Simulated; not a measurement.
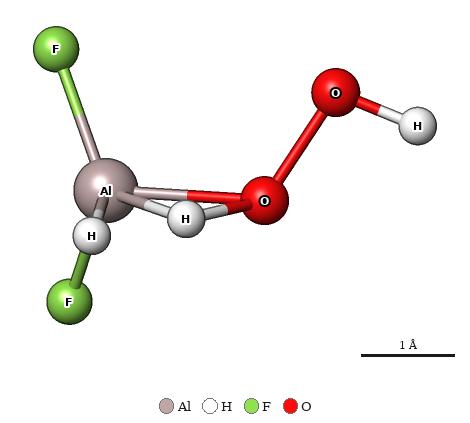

**Figure 1.** The input geometry (ball-and-stick view, seen at a tilt). Sticks mark near contacts. Bond lengths as drawn: Al–F 1.64 Å, Al–H 1.74 to 1.81 Å, Al–O 1.85 Å, H–O 0.96 to 1.24 Å and O–O 1.40 Å.

Molecular dynamics, with input and output: AlH3O2F2 (part 1 of 4)

AlH3O2F2, computed with RKS BHLYP-D4/def2-SVP.

It belongs to a series of runs on one base structure; here: dynamics from the highest image of the converged band.

**The input**
```yaml
crystal:
  periodic: [false, false, false]
  atoms:
    - { symbol: Al, position_ang: [-0.973103, -0.026106, -0.43044] }
    - { symbol: H, position_ang: [-0.447326, -1.634324, -0.03539] }
    - { symbol: F, position_ang: [-1.38601, 0.126135, -2.012535] }
    - { symbol: F, position_ang: [-1.917403, 0.621355, 0.745354] }
    - { symbol: H, position_ang: [0.406784, -1.056313, 0.123514] }
    - { symbol: O, position_ang: [0.840442, 0.087648, -0.104868] }
    - { symbol: O, position_ang: [1.282727, 0.856372, 0.981368] }
    - { symbol: H, position_ang: [2.193889, 1.025334, 0.732896] }
basis:
  gaussian: { orbitals: def2-SVP }
hamiltonian:
  xc: { name: BHLYP }
  dispersion: d4
md:
  timestep: 0.5
  n_steps: 200
  ensemble: nve
  temperature: 100.0
  initial_velocities: maxwell_boltzmann
  seed: 3115
```

Machine: 2 threads of Arm Neoverse V1, 24 GiB of memory available, shared host.

Launched with:
```bash
dft run input.yaml --threads 2 --pin off --max-ram 3072MiB --backend cpu --events-out ev --progress --plain --runs-dir out
```

**What the program printed**
```
Engine: dft, aarch64-unknown-linux-gnu
Functional definition: BHLYP
  parameter a = 0.5
  exchange = (1 - a)*b88_x + a*exact_x
  correlation = lyp_c
892 factors; integrals over basis functions are off by at most 3.4e-4 eV
mean field evaluation 1: about -16156.4668 eV, gradient 5.0e1 eV
mean field evaluation 2: about -16155.9686 eV, gradient 5.6e1 eV
mean field evaluation 4: about -16160.5887 eV, gradient 1.1e0 eV
mean field evaluation 8: about -16160.6472 eV, gradient 8.7e-3 eV
mean field evaluation 16: about -16160.6472 eV, gradient 4.9e-5 eV
mean field -16160.64720351 eV, -593.8928306488 hartree, gradient 4.9e-5 eV, S^2 0.000000; 0 other end points of the search recorded, 0 dependent functions left out
the calculation of the forces begins
reference -16160.64736345 eV, -593.8928365265 hartree; 25, 25 occupied and 64, 64 virtual orbitals, 892 factors
md step     0: t =     0.00 fs  T =   100.0 K  F+E_penalty+E_count = -16160.78874324 eV  E_kin = 0.077556 eV  conserved = -16160.71118724 eV  (27 SCF iters)
these checks for a lower state are left out or cut short: starts, cluster_reference, orbital_swaps, neighbouring_geometries, increment
892 factors; integrals over basis functions are off by at most 3.4e-4 eV
mean field -16160.64601884 eV, -593.8927871130 hartree, gradient 2.1e-5 eV, S^2 0.000000; 0 other end points of the search recorded, 0 dependent functions left out
the calculation of the forces begins
reference -16160.64617888 eV, -593.8927929944 hartree; 25, 25 occupied and 64, 64 virtual orbitals, 892 factors
md step     1: t =     0.50 fs  T =    98.6 K  F+E_penalty+E_count = -16160.78759451 eV  E_kin = 0.076436 eV  conserved = -16160.71115820 eV  (34 SCF iters)
[... from here on the SCF iterations and repeated set-up lines of each step are left out, up to the last step ...]
md step     2: t =     1.00 fs  T =    94.8 K  F+E_penalty+E_count = -16160.78456988 eV  E_kin = 0.073488 eV  conserved = -16160.71108168 eV  (26 SCF iters)
md step     3: t =     1.50 fs  T =    90.1 K  F+E_penalty+E_count = -16160.78085052 eV  E_kin = 0.069854 eV  conserved = -16160.71099676 eV  (26 SCF iters)
md step     4: t =     2.00 fs  T =    86.1 K  F+E_penalty+E_count = -16160.77773996 eV  E_kin = 0.066790 eV  conserved = -16160.71094980 eV  (27 SCF iters)
md step     5: t =     2.50 fs  T =    83.8 K  F+E_penalty+E_count = -16160.77596276 eV  E_kin = 0.064999 eV  conserved = -16160.71096329 eV  (26 SCF iters)
md step     6: t =     3.00 fs  T =    82.9 K  F+E_penalty+E_count = -16160.77532683 eV  E_kin = 0.064307 eV  conserved = -16160.71101953 eV  (27 SCF iters)
md step     7: t =     3.50 fs  T =    82.4 K  F+E_penalty+E_count = -16160.77498551 eV  E_kin = 0.063911 eV  conserved = -16160.71107466 eV  (34 SCF iters)
md step     8: t =     4.00 fs  T =    81.2 K  F+E_penalty+E_count = -16160.77410049 eV  E_kin = 0.063012 eV  conserved = -16160.71108897 eV  (33 SCF iters)
md step     9: t =     4.50 fs  T =    79.2 K  F+E_penalty+E_count = -16160.77245210 eV  E_kin = 0.061402 eV  conserved = -16160.71104976 eV  (33 SCF iters)
md step    10: t =     5.00 fs  T =    76.9 K  F+E_penalty+E_count = -16160.77064562 eV  E_kin = 0.059672 eV  conserved = -16160.71097367 eV  (33 SCF iters)
md step    11: t =     5.50 fs  T =    76.0 K  F+E_penalty+E_count = -16160.76986835 eV  E_kin = 0.058976 eV  conserved = -16160.71089264 eV  (33 SCF iters)
md step    12: t =     6.00 fs  T =    78.1 K  F+E_penalty+E_count = -16160.77139635 eV  E_kin = 0.060559 eV  conserved = -16160.71083768 eV  (33 SCF iters)
md step    13: t =     6.50 fs  T =    84.2 K  F+E_penalty+E_count = -16160.77610891 eV  E_kin = 0.065282 eV  conserved = -16160.71082679 eV  (33 SCF iters)
md step    14: t =     7.00 fs  T =    94.6 K  F+E_penalty+E_count = -16160.78420560 eV  E_kin = 0.073346 eV  conserved = -16160.71085982 eV  (33 SCF iters)
md step    15: t =     7.50 fs  T =   108.7 K  F+E_penalty+E_count = -16160.79521404 eV  E_kin = 0.084295 eV  conserved = -16160.71091946 eV  (33 SCF iters)
md step    16: t =     8.00 fs  T =   125.5 K  F+E_penalty+E_count = -16160.80827385 eV  E_kin = 0.097296 eV  conserved = -16160.71097819 eV  (32 SCF iters)
md step    17: t =     8.50 fs  T =   143.9 K  F+E_penalty+E_count = -16160.82258087 eV  E_kin = 0.111569 eV  conserved = -16160.71101176 eV  (28 SCF iters)
md step    18: t =     9.00 fs  T =   163.4 K  F+E_penalty+E_count = -16160.83777756 eV  E_kin = 0.126762 eV  conserved = -16160.71101559 eV  (33 SCF iters)
md step    19: t =     9.50 fs  T =   184.4 K  F+E_penalty+E_count = -16160.85403579 eV  E_kin = 0.143021 eV  conserved = -16160.71101467 eV  (33 SCF iters)
md step    20: t =    10.00 fs  T =   207.1 K  F+E_penalty+E_count = -16160.87169095 eV  E_kin = 0.160637 eV  conserved = -16160.71105366 eV  (32 SCF iters)
md step    21: t =    10.50 fs  T =   231.4 K  F+E_penalty+E_count = -16160.89059015 eV  E_kin = 0.179428 eV  conserved = -16160.71116251 eV  (32 SCF iters)
md step    22: t =    11.00 fs  T =   255.7 K  F+E_penalty+E_count = -16160.90966339 eV  E_kin = 0.198346 eV  conserved = -16160.71131712 eV  (32 SCF iters)
md step    23: t =    11.50 fs  T =   278.3 K  F+E_penalty+E_count = -16160.92727740 eV  E_kin = 0.215847 eV  conserved = -16160.71143036 eV  (33 SCF iters)
md step    24: t =    12.00 fs  T =   297.9 K  F+E_penalty+E_count = -16160.94245936 eV  E_kin = 0.231056 eV  conserved = -16160.71140290 eV  (32 SCF iters)
md step    25: t =    12.50 fs  T =   315.9 K  F+E_penalty+E_count = -16160.95623604 eV  E_kin = 0.245022 eV  conserved = -16160.71121445 eV  (32 SCF iters)
md step    26: t =    13.00 fs  T =   336.3 K  F+E_penalty+E_count = -16160.97178552 eV  E_kin = 0.260801 eV  conserved = -16160.71098453 eV  (32 SCF iters)
md step    27: t =    13.50 fs  T =   363.2 K  F+E_penalty+E_count = -16160.99262036 eV  E_kin = 0.281706 eV  conserved = -16160.71091410 eV  (32 SCF iters)
md step    28: t =    14.00 fs  T =   397.9 K  F+E_penalty+E_count = -16161.01972879 eV  E_kin = 0.308612 eV  conserved = -16160.71111716 eV  (32 SCF iters)
md step    29: t =    14.50 fs  T =   436.5 K  F+E_penalty+E_count = -16161.05003760 eV  E_kin = 0.338532 eV  conserved = -16160.71150520 eV  (33 SCF iters)
md step    30: t =    15.00 fs  T =   471.8 K  F+E_penalty+E_count = -16161.07776261 eV  E_kin = 0.365905 eV  conserved = -16160.71185742 eV  (32 SCF iters, 3 dispersion substeps)
md step    31: t =    15.50 fs  T =   497.3 K  F+E_penalty+E_count = -16161.09765736 eV  E_kin = 0.385663 eV  conserved = -16160.71199402 eV  (32 SCF iters, 3 dispersion substeps)
md step    32: t =    16.00 fs  T =   510.4 K  F+E_penalty+E_count = -16161.10771557 eV  E_kin = 0.395840 eV  conserved = -16160.71187522 eV  (32 SCF iters, 3 dispersion substeps)
md step    33: t =    16.50 fs  T =   513.5 K  F+E_penalty+E_count = -16161.10984935 eV  E_kin = 0.398274 eV  conserved = -16160.71157512 eV  (32 SCF iters, 3 dispersion substeps)
md step    34: t =    17.00 fs  T =   512.7 K  F+E_penalty+E_count = -16161.10882207 eV  E_kin = 0.397612 eV  conserved = -16160.71121006 eV  (33 SCF iters, 3 dispersion substeps)
md step    35: t =    17.50 fs  T =   515.2 K  F+E_penalty+E_count = -16161.11045820 eV  E_kin = 0.399568 eV  conserved = -16160.71089060 eV  (28 SCF iters, 3 dispersion substeps)
md step    36: t =    18.00 fs  T =   527.5 K  F+E_penalty+E_count = -16161.11985253 eV  E_kin = 0.409140 eV  conserved = -16160.71071279 eV  (32 SCF iters, 3 dispersion substeps)
md step    37: t =    18.50 fs  T =   553.2 K  F+E_penalty+E_count = -16161.13980042 eV  E_kin = 0.429048 eV  conserved = -16160.71075265 eV  (32 SCF iters, 3 dispersion substeps)
md step    38: t =    19.00 fs  T =   591.3 K  F+E_penalty+E_count = -16161.16960593 eV  E_kin = 0.458567 eV  conserved = -16160.71103863 eV  (32 SCF iters, 3 dispersion substeps)
md step    39: t =    19.50 fs  T =   635.9 K  F+E_penalty+E_count = -16161.20471200 eV  E_kin = 0.493204 eV  conserved = -16160.71150831 eV  (33 SCF iters, 3 dispersion substeps)
md step    40: t =    20.00 fs  T =   678.0 K  F+E_penalty+E_count = -16161.23778656 eV  E_kin = 0.525803 eV  conserved = -16160.71198338 eV  (32 SCF iters, 3 dispersion substeps)
md step    41: t =    20.50 fs  T =   708.3 K  F+E_penalty+E_count = -16161.26156368 eV  E_kin = 0.549354 eV  conserved = -16160.71220968 eV  (33 SCF iters, 3 dispersion substeps)
md step    42: t =    21.00 fs  T =   723.0 K  F+E_penalty+E_count = -16161.27272459 eV  E_kin = 0.560733 eV  conserved = -16160.71199156 eV  (32 SCF iters, 3 dispersion substeps)
md step    43: t =    21.50 fs  T =   726.3 K  F+E_penalty+E_count = -16161.27470200 eV  E_kin = 0.563317 eV  conserved = -16160.71138501 eV  (33 SCF iters, 3 dispersion substeps)
md step    44: t =    22.00 fs  T =   729.6 K  F+E_penalty+E_count = -16161.27661862 eV  E_kin = 0.565846 eV  conserved = -16160.71077227 eV  (32 SCF iters, 3 dispersion substeps)
md step    45: t =    22.50 fs  T =   743.9 K  F+E_penalty+E_count = -16161.28754501 eV  E_kin = 0.576930 eV  conserved = -16160.71061501 eV  (33 SCF iters, 3 dispersion substeps)
md step    46: t =    23.00 fs  T =   772.0 K  F+E_penalty+E_count = -16161.30980187 eV  E_kin = 0.598768 eV  conserved = -16160.71103415 eV  (32 SCF iters, 3 dispersion substeps)
md step    47: t =    23.50 fs  T =   806.5 K  F+E_penalty+E_count = -16161.33720431 eV  E_kin = 0.625503 eV  conserved = -16160.71170106 eV  (33 SCF iters, 3 dispersion substeps)
md step    48: t =    24.00 fs  T =   835.0 K  F+E_penalty+E_count = -16161.35975636 eV  E_kin = 0.647582 eV  conserved = -16160.71217406 eV  (32 SCF iters, 3 dispersion substeps)
md step    49: t =    24.50 fs  T =   848.3 K  F+E_penalty+E_count = -16161.37016544 eV  E_kin = 0.657921 eV  conserved = -16160.71224455 eV  (33 SCF iters, 3 dispersion substeps)
md step    50: t =    25.00 fs  T =   844.8 K  F+E_penalty+E_count = -16161.36716705 eV  E_kin = 0.655193 eV  conserved = -16160.71197381 eV  (32 SCF iters, 3 dispersion substeps)
md step    51: t =    25.50 fs  T =   829.5 K  F+E_penalty+E_count = -16161.35483945 eV  E_kin = 0.643301 eV  conserved = -16160.71153881 eV  (32 SCF iters, 3 dispersion substeps)
md step    52: t =    26.00 fs  T =   810.8 K  F+E_penalty+E_count = -16161.33996975 eV  E_kin = 0.628860 eV  conserved = -16160.71110943 eV  (33 SCF iters, 3 dispersion substeps)
md step    53: t =    26.50 fs  T =   797.5 K  F+E_penalty+E_count = -16161.32934625 eV  E_kin = 0.618532 eV  conserved = -16160.71081384 eV  (28 SCF iters, 3 dispersion substeps)
md step    54: t =    27.00 fs  T =   795.4 K  F+E_penalty+E_count = -16161.32763183 eV  E_kin = 0.616888 eV  conserved = -16160.71074380 eV  (34 SCF iters, 3 dispersion substeps)
md step    55: t =    27.50 fs  T =   805.8 K  F+E_penalty+E_count = -16161.33586564 eV  E_kin = 0.624921 eV  conserved = -16160.71094508 eV  (33 SCF iters, 3 dispersion substeps)
md step    56: t =    28.00 fs  T =   824.4 K  F+E_penalty+E_count = -16161.35079049 eV  E_kin = 0.639406 eV  conserved = -16160.71138485 eV  (33 SCF iters, 3 dispersion substeps)
md step    57: t =    28.50 fs  T =   842.7 K  F+E_penalty+E_count = -16161.36548675 eV  E_kin = 0.653564 eV  conserved = -16160.71192282 eV  (33 SCF iters, 3 dispersion substeps)
md step    58: t =    29.00 fs  T =   850.2 K  F+E_penalty+E_count = -16161.37169809 eV  E_kin = 0.659379 eV  conserved = -16160.71231904 eV  (33 SCF iters, 3 dispersion substeps)
md step    59: t =    29.50 fs  T =   839.8 K  F+E_penalty+E_count = -16161.36362097 eV  E_kin = 0.651308 eV  conserved = -16160.71231306 eV  (33 SCF iters, 3 dispersion substeps)
md step    60: t =    30.00 fs  T =   812.3 K  F+E_penalty+E_count = -16161.34181686 eV  E_kin = 0.630025 eV  conserved = -16160.71179225 eV  (32 SCF iters, 3 dispersion substeps)
md step    61: t =    30.50 fs  T =   778.4 K  F+E_penalty+E_count = -16161.31464792 eV  E_kin = 0.603672 eV  conserved = -16160.71097547 eV  (33 SCF iters, 3 dispersion substeps)
md step    62: t =    31.00 fs  T =   753.4 K  F+E_penalty+E_count = -16161.29470697 eV  E_kin = 0.584329 eV  conserved = -16160.71037788 eV  (33 SCF iters, 3 dispersion substeps)
md step    63: t =    31.50 fs  T =   748.7 K  F+E_penalty+E_count = -16161.29108633 eV  E_kin = 0.580665 eV  conserved = -16160.71042138 eV  (33 SCF iters, 3 dispersion substeps)
md step    64: t =    32.00 fs  T =   763.5 K  F+E_penalty+E_count = -16161.30321166 eV  E_kin = 0.592177 eV  conserved = -16160.71103498 eV  (33 SCF iters, 3 dispersion substeps)
md step    65: t =    32.50 fs  T =   786.6 K  F+E_penalty+E_count = -16161.32183486 eV  E_kin = 0.610092 eV  conserved = -16160.71174251 eV  (33 SCF iters, 3 dispersion substeps)
md step    66: t =    33.00 fs  T =   804.4 K  F+E_penalty+E_count = -16161.33598113 eV  E_kin = 0.623867 eV  conserved = -16160.71211459 eV  (33 SCF iters, 3 dispersion substeps)
md step    67: t =    33.50 fs  T =   809.0 K  F+E_penalty+E_count = -16161.33949818 eV  E_kin = 0.627457 eV  conserved = -16160.71204069 eV  (33 SCF iters, 3 dispersion substeps)
md step    68: t =    34.00 fs  T =   801.2 K  F+E_penalty+E_count = -16161.33305628 eV  E_kin = 0.621397 eV  conserved = -16160.71165933 eV  (33 SCF iters, 3 dispersion substeps)
md step    69: t =    34.50 fs  T =   787.9 K  F+E_penalty+E_count = -16161.32226899 eV  E_kin = 0.611087 eV  conserved = -16160.71118155 eV  (33 SCF iters, 3 dispersion substeps)
md step    70: t =    35.00 fs  T =   778.4 K  F+E_penalty+E_count = -16161.31445884 eV  E_kin = 0.603670 eV  conserved = -16160.71078925 eV  (29 SCF iters, 3 dispersion substeps)
md step    71: t =    35.50 fs  T =   780.2 K  F+E_penalty+E_count = -16161.31571216 eV  E_kin = 0.605099 eV  conserved = -16160.71061309 eV  (33 SCF iters, 3 dispersion substeps)
md step    72: t =    36.00 fs  T =   796.8 K  F+E_penalty+E_count = -16161.32872358 eV  E_kin = 0.617996 eV  conserved = -16160.71072799 eV  (33 SCF iters, 3 dispersion substeps)
md step    73: t =    36.50 fs  T =   825.8 K  F+E_penalty+E_count = -16161.35160771 eV  E_kin = 0.640476 eV  conserved = -16160.71113167 eV  (33 SCF iters, 3 dispersion substeps)
md step    74: t =    37.00 fs  T =   859.1 K  F+E_penalty+E_count = -16161.37801211 eV  E_kin = 0.666294 eV  conserved = -16160.71171857 eV  (33 SCF iters, 3 dispersion substeps)
md step    75: t =    37.50 fs  T =   885.3 K  F+E_penalty+E_count = -16161.39889068 eV  E_kin = 0.686617 eV  conserved = -16160.71227345 eV  (33 SCF iters, 3 dispersion substeps)
md step    76: t =    38.00 fs  T =   894.1 K  F+E_penalty+E_count = -16161.40595016 eV  E_kin = 0.693434 eV  conserved = -16160.71251642 eV  (33 SCF iters, 3 dispersion substeps)
md step    77: t =    38.50 fs  T =   881.6 K  F+E_penalty+E_count = -16161.39595603 eV  E_kin = 0.683723 eV  conserved = -16160.71223292 eV  (33 SCF iters, 3 dispersion substeps)
md step    78: t =    39.00 fs  T =   854.0 K  F+E_penalty+E_count = -16161.37377941 eV  E_kin = 0.662295 eV  conserved = -16160.71148393 eV  (33 SCF iters, 3 dispersion substeps)
md step    79: t =    39.50 fs  T =   825.8 K  F+E_penalty+E_count = -16161.35114841 eV  E_kin = 0.640442 eV  conserved = -16160.71070603 eV  (33 SCF iters, 3 dispersion substeps)
md step    80: t =    40.00 fs  T =   811.7 K  F+E_penalty+E_count = -16161.33997366 eV  E_kin = 0.629531 eV  conserved = -16160.71044289 eV  (33 SCF iters, 3 dispersion substeps)
md step    81: t =    40.50 fs  T =   816.8 K  F+E_penalty+E_count = -16161.34436194 eV  E_kin = 0.633514 eV  conserved = -16160.71084770 eV  (33 SCF iters, 3 dispersion substeps)
md step    82: t =    41.00 fs  T =   834.0 K  F+E_penalty+E_count = -16161.35834393 eV  E_kin = 0.646802 eV  conserved = -16160.71154175 eV  (32 SCF iters, 3 dispersion substeps)
md step    83: t =    41.50 fs  T =   850.1 K  F+E_penalty+E_count = -16161.37129151 eV  E_kin = 0.659277 eV  conserved = -16160.71201491 eV  (32 SCF iters, 3 dispersion substeps)
md step    84: t =    42.00 fs  T =   855.5 K  F+E_penalty+E_count = -16161.37550958 eV  E_kin = 0.663472 eV  conserved = -16160.71203766 eV  (33 SCF iters, 3 dispersion substeps)
md step    85: t =    42.50 fs  T =   848.8 K  F+E_penalty+E_count = -16161.36999521 eV  E_kin = 0.658298 eV  conserved = -16160.71169717 eV  (33 SCF iters, 3 dispersion substeps)
md step    86: t =    43.00 fs  T =   835.8 K  F+E_penalty+E_count = -16161.35944855 eV  E_kin = 0.648236 eV  conserved = -16160.71121258 eV  (33 SCF iters, 3 dispersion substeps)
md step    87: t =    43.50 fs  T =   825.5 K  F+E_penalty+E_count = -16161.35102379 eV  E_kin = 0.640233 eV  conserved = -16160.71079045 eV  (32 SCF iters, 3 dispersion substeps)
md step    88: t =    44.00 fs  T =   825.8 K  F+E_penalty+E_count = -16161.35106005 eV  E_kin = 0.640480 eV  conserved = -16160.71057993 eV  (28 SCF iters, 3 dispersion substeps)
md step    89: t =    44.50 fs  T =   840.7 K  F+E_penalty+E_count = -16161.36266157 eV  E_kin = 0.651996 eV  conserved = -16160.71066601 eV  (34 SCF iters, 3 dispersion substeps)
md step    90: t =    45.00 fs  T =   868.2 K  F+E_penalty+E_count = -16161.38435606 eV  E_kin = 0.673304 eV  conserved = -16160.71105202 eV  (33 SCF iters, 3 dispersion substeps)
md step    91: t =    45.50 fs  T =   900.6 K  F+E_penalty+E_count = -16161.41012776 eV  E_kin = 0.698497 eV  conserved = -16160.71163075 eV  (34 SCF iters, 3 dispersion substeps)
md step    92: t =    46.00 fs  T =   927.1 K  F+E_penalty+E_count = -16161.43121048 eV  E_kin = 0.719033 eV  conserved = -16160.71217772 eV  (34 SCF iters, 3 dispersion substeps)
md step    93: t =    46.50 fs  T =   937.7 K  F+E_penalty+E_count = -16161.43964568 eV  E_kin = 0.727239 eV  conserved = -16160.71240648 eV  (34 SCF iters, 3 dispersion substeps)
md step    94: t =    47.00 fs  T =   929.0 K  F+E_penalty+E_count = -16161.43261674 eV  E_kin = 0.720496 eV  conserved = -16160.71212078 eV  (33 SCF iters, 3 dispersion substeps)
md step    95: t =    47.50 fs  T =   907.4 K  F+E_penalty+E_count = -16161.41515071 eV  E_kin = 0.703724 eV  conserved = -16160.71142672 eV  (34 SCF iters, 3 dispersion substeps)
md step    96: t =    48.00 fs  T =   886.3 K  F+E_penalty+E_count = -16161.39818752 eV  E_kin = 0.687403 eV  conserved = -16160.71078452 eV  (33 SCF iters, 3 dispersion substeps)
md step    97: t =    48.50 fs  T =   878.0 K  F+E_penalty+E_count = -16161.39160337 eV  E_kin = 0.680918 eV  conserved = -16160.71068520 eV  (34 SCF iters, 3 dispersion substeps)
md step    98: t =    49.00 fs  T =   884.3 K  F+E_penalty+E_count = -16161.39704065 eV  E_kin = 0.685857 eV  conserved = -16160.71118413 eV  (34 SCF iters, 3 dispersion substeps)
md step    99: t =    49.50 fs  T =   896.4 K  F+E_penalty+E_count = -16161.40706957 eV  E_kin = 0.695208 eV  conserved = -16160.71186158 eV  (34 SCF iters, 3 dispersion substeps)
md step   100: t =    50.00 fs  T =   901.3 K  F+E_penalty+E_count = -16161.41123628 eV  E_kin = 0.698981 eV  conserved = -16160.71225542 eV  (34 SCF iters, 3 dispersion substeps)
md step   101: t =    50.50 fs  T =   890.7 K  F+E_penalty+E_count = -16161.40301173 eV  E_kin = 0.690808 eV  conserved = -16160.71220399 eV  (34 SCF iters, 3 dispersion substeps)
md step   102: t =    51.00 fs  T =   864.8 K  F+E_penalty+E_count = -16161.38253415 eV  E_kin = 0.670708 eV  conserved = -16160.71182661 eV  (34 SCF iters, 3 dispersion substeps)
```

Run time: the BHLYP-D4/def2-SVP dynamics run behind this (8 atoms in its input) took 6.3 min of wall time on 2 threads of Arm Neoverse V1. The machine was shared with other jobs. The program was a development build.
